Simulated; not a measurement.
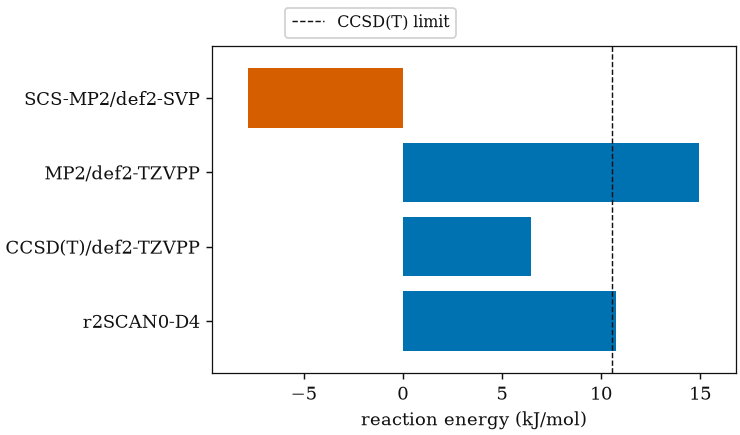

Electronic reaction energy of GePH₅S ([PH2][GeH2][SH]) + H₂ ([H][H]) → GeH₄S ([SH][GeH3]) + PH₃ (P) (SMILES in brackets) at several levels (functionals in def2-TZVPP unless a basis is named), isolated molecules at PBE0-D4 triple-zeta geometries, minima by their frequencies, no zero-point or thermal terms. The line is frozen-core CCSD(T) at the basis limit (MP2 extrapolated from triple and quadruple zeta, plus CCSD(T) less MP2 in a smaller set). The distance of SCS-MP2/def2-SVP, MP2/def2-TZVPP and CCSD(T)/def2-TZVPP to the limit includes basis error. The limit lies 4.0 kJ/mol from CCSD(T)/def2-TZVPP, so the line itself is uncertain by a part of that.

Question: Which level comes closest to the line (CCSD(T) limit), and which misses most?

Answer: Closest r2SCAN0-D4 (10.7 kJ/mol), against 10.5 kJ/mol; farthest SCS-MP2/def2-SVP (−7.8 kJ/mol).

Question: What range do the values span, the line included?

Answer: From −7.8 kJ/mol (SCS-MP2/def2-SVP) to 15.0 kJ/mol (MP2/def2-TZVPP).

Known limits of this run: no scalar relativity up to krypton; outer-core shells are correlated without core-valence functions, which makes the correlated values less sure.
